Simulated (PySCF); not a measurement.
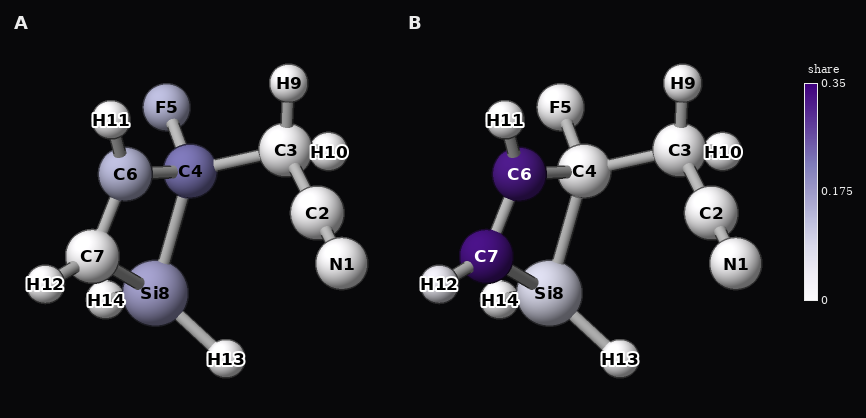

Each panel colours the atoms by their Löwdin share in one orbital (up to four of the largest shares; other atoms are shown as zero). The computed structure is the end point of a GFN2-xTB optimisation. No frequency run is at hand to confirm it as a minimum. Level of theory: ωB97X-D/def2-SVPD (PySCF 2.14.0).

The panels show the HOMO, LUMO, in some order. Which is which?

A: HOMO, −10.13 eV; C4 0.23, Si8 0.17, F5 0.14, C6 0.13
B: LUMO, 0.89 eV; C7 0.33, C6 0.32, Si8 0.09, H12 0.05

The geometry is semi-empirical. Around Si such bond lengths and angles can be off by a tenth of an ångström or more and by several degrees, and values that hang on the shape move with them.

Time and hardware: the TDDFT wB97X-D/def2-SVPD run behind this (14 atoms in its input) took 89 s of wall time on one thread of Arm Neoverse N1, with a peak memory of 0.91 GiB. The host was shared, so the time is rough.
